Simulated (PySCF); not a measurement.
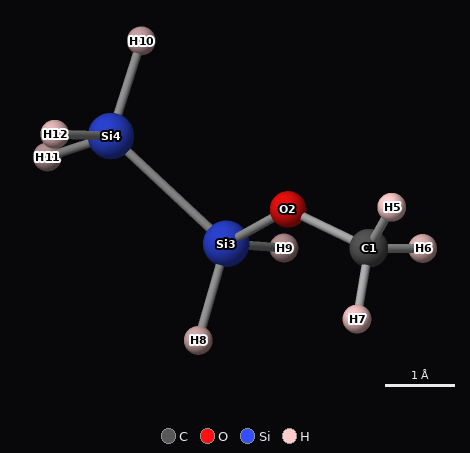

**Figure 1.** The structure as given in the input (ball-and-stick view, seen at a tilt; atoms are numbered from 1 in the order of the input). Bond lengths as drawn: C–H 1.09 Å, C–O 1.39 Å, H–Si 1.47 Å, O–Si 1.63 Å and Si–Si 2.29 Å.

**CH$_{8}$OSi$_{2}$: NMR shielding calculation**

System: CH$_{8}$OSi$_{2}$.
Method: GIAO OLYP/pcSseg-1 NMR shielding, non-relativistic, gas phase (PySCF 2.14.0).

The geometry comes from this level: GFN2-xTB. It belongs to a series of runs on one base structure; here: OLYP/pcSseg-1; aux def2-qzvpp-jkfit. Figures and captions count atoms from 1; the log counts them from 0 in places.

**The input**
```
{"job": {"kind": "nmr", "xc": "OLYP", "basis": "pcSseg-1", "pop": false, "scf": {"aux": "def2-qzvpp-jkfit"}}, "charge": 0, "multiplicity": 1}
C     -2.144745     0.593156     0.133848
O     -0.780518     0.495148     0.395578
Si     0.222604    -0.736239     0.043560
Si     2.203434     0.068756     0.868103
H     -2.496662     1.555070     0.508937
H     -2.694327    -0.209096     0.632368
H     -2.338942     0.533026    -0.939880
H      0.174458    -1.015630    -1.403773
H     -0.288420    -1.979722     0.649942
H      2.215784     0.329162     2.311309
H      3.245102    -0.936657     0.630513
H      2.683430     1.302339     0.236575
```

The first line tells a small driver script what to run in PySCF; the rest is the geometry in Å.

Run as:
```bash
OMP_NUM_THREADS=1 python <driver script> task.json out
```

**Log**
```
final grid: 89248 points
cycle   1  E = -696.9322742458  dE =  1.604e-01  |g| = 7.511e-01  |ddm| = 2.985e+00
cycle   2  E = -696.3665057600  dE =  5.658e-01  |g| = 1.798e+00  |ddm| = 3.407e+00
cycle   3  E = -697.0370125537  dE = -6.705e-01  |g| = 1.126e-01  |ddm| = 2.995e+00
cycle   4  E = -697.0403104176  dE = -3.298e-03  |g| = 4.226e-02  |ddm| = 1.934e-01
cycle   5  E = -697.0407189121  dE = -4.085e-04  |g| = 1.898e-02  |ddm| = 5.317e-02
cycle   6  E = -697.0408091891  dE = -9.028e-05  |g| = 2.566e-03  |ddm| = 1.697e-02
cycle   7  E = -697.0408105543  dE = -1.365e-06  |g| = 7.532e-04  |ddm| = 3.430e-03
cycle   8  E = -697.0408107539  dE = -1.996e-07  |g| = 1.395e-04  |ddm| = 1.418e-03
cycle   9  E = -697.0408107590  dE = -5.074e-09  |g| = 2.701e-05  |ddm| = 2.017e-04
cycle  10  E = -697.0408107592  dE = -1.812e-10  |g| = 9.671e-06  |ddm| = 5.449e-05
converged SCF energy = -697.0408107592

GIAO shielding tensors (ppm)
atom      isotropic    diamagn.    paramagn.     s11        s22        s33       span
  0 C      126.345     240.997    -114.651     97.937     98.386    182.713     84.776
  1 O      334.511     398.975     -64.463    282.352    348.595    372.587     90.235
  2 Si     372.545     881.535    -508.990    297.214    340.182    480.240    183.026
  3 Si     468.151     880.945    -412.793    446.625    476.121    481.709     35.084
  4 H       27.699      28.098      -0.399     23.534     25.489     34.075     10.541
  5 H       28.048      28.347      -0.299     24.363     25.597     34.183      9.820
  6 H       28.044      28.897      -0.853     24.354     25.595     34.185      9.831
  7 H       26.402      30.372      -3.970     23.641     24.795     30.769      7.128
  8 H       26.402      30.010      -3.608     23.642     24.795     30.769      7.127
  9 H       28.339      29.436      -1.096     25.331     26.244     33.442      8.111
 10 H       28.687      29.008      -0.321     25.804     26.158     34.098      8.293
 11 H       28.339      29.719      -1.381     25.331     26.244     33.441      8.109
```

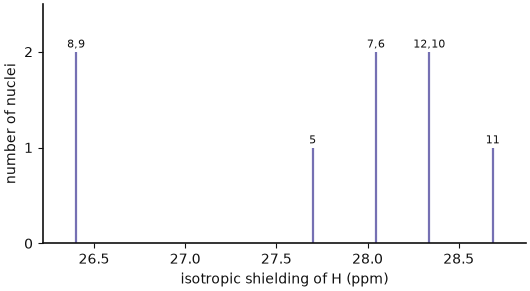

**Figure 2.** Isotropic shieldings of the hydrogen nuclei in this fixed geometry, labelled by atom number; shielding grows to the right, so chemical shift grows to the left. The least shielded is H8 (26.4 ppm), the most shielded H11 (28.7 ppm).

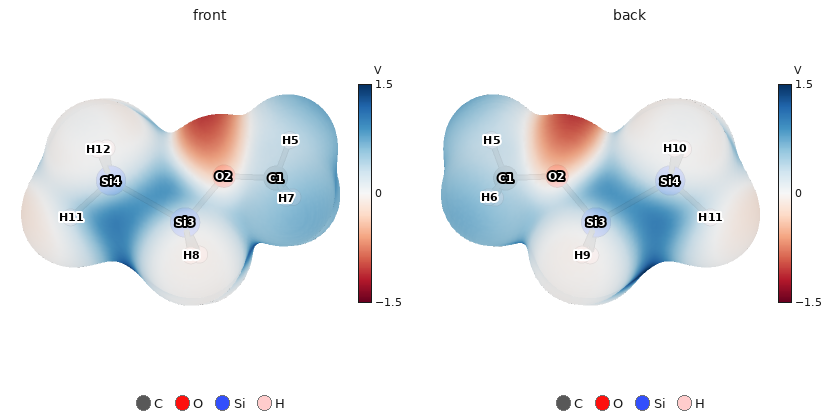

**Figure 3.** The molecular electrostatic potential painted on the density surface at 0.002 e/bohr³, seen face on and from behind; red is negative and blue positive. Its dipole moment is 1.26 D.

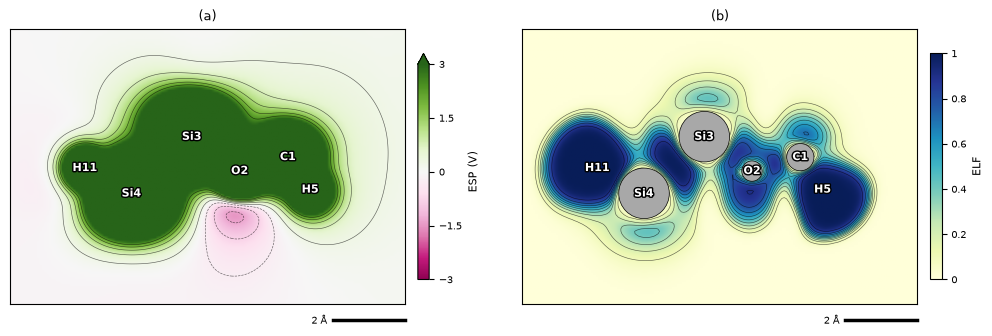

**Figure 4.** (a) electrostatic potential; (b) ELF on the plane of atoms O2, C1 and H5. Grey discs, where drawn, cover atomic cores. The section cuts through C, O, Si and H sites. C–O (1.39 Å): the ELF peaks at about 0.90 between the atoms (a polar covalent bond). Si–O (1.63 Å): the ELF peaks at about 0.85 between the atoms (a polar covalent bond). Si–H (1.47 Å): the ELF climbs to about 1 towards the hydrogen.

**Summary**

| quantity | value |
| --- | --- |
| outcome | converged |
| total energy | −697.040811 hartree |
| HOMO | −6.47 eV |
| LUMO | −0.76 eV |
| dipole moment | 1.26 D |
| isotropic shielding, C | 126.3 ppm |
| isotropic shielding, O | 334.5 ppm |
| isotropic shielding, Si | 372.5 to 468.2 ppm |
| isotropic shielding, H | 26.4 to 28.7 ppm |
| hardware | 1 CPU thread, shared host |
| wall time | 13 s |
| peak memory | 0.43 GiB |

**Remarks**

Settings noted for this run: OLYP/pcSseg-1; aux def2-qzvpp-jkfit.

Hardware: one thread of Arm Neoverse V1. The machine was shared with other jobs.
